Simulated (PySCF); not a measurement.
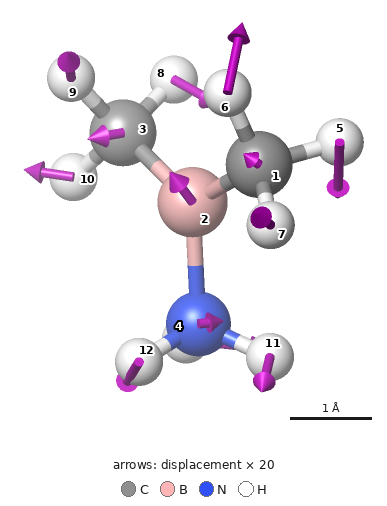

A relaxation of C2H9BN (charge +1). The starting structure is drawn; purple arrows show the displacements, 20 times their true length. The two geometries are superimposed by the best rigid fit.

Style: ball-and-stick. Shown from a free direction.

The start comes from GFN2-xTB.

These are results of PySCF 2.14.0, density-fitted response routines, PBE0-D3(BJ)/def2-SVP geometry optimisation, gas phase, not measurements. 

**Which element moves most?**

Hydrogen: up to 0.062 Å, against 0.028 Å for boron.

**What did the optimiser do to the structure, and how much energy did it gain?**

After 4 geometry steps the energy has fallen by 4.43 kJ/mol. Largest force component: 0.7 eV/Å at the start, 0.01 eV/Å at the end. The atom that moves furthest after the best rigid fit is an H atom (0.062 Å). By element the largest moves are H 0.062 Å, B 0.028 Å, C 0.025 Å, N 0.017 Å. Some distances before and after: B–N 1.555 → 1.578 Å, C–H 1.093 → 1.110 Å, B–C 1.546 → 1.540 Å, H–N 1.025 → 1.031 Å. Bond angles that change, for instance: B–C–H 109.5° → 106.5°.

The PBE0-D3(BJ)/def2-SVP geometry optimisation behind this (13 atoms in its input) took 14 s on one thread (processor not recorded).
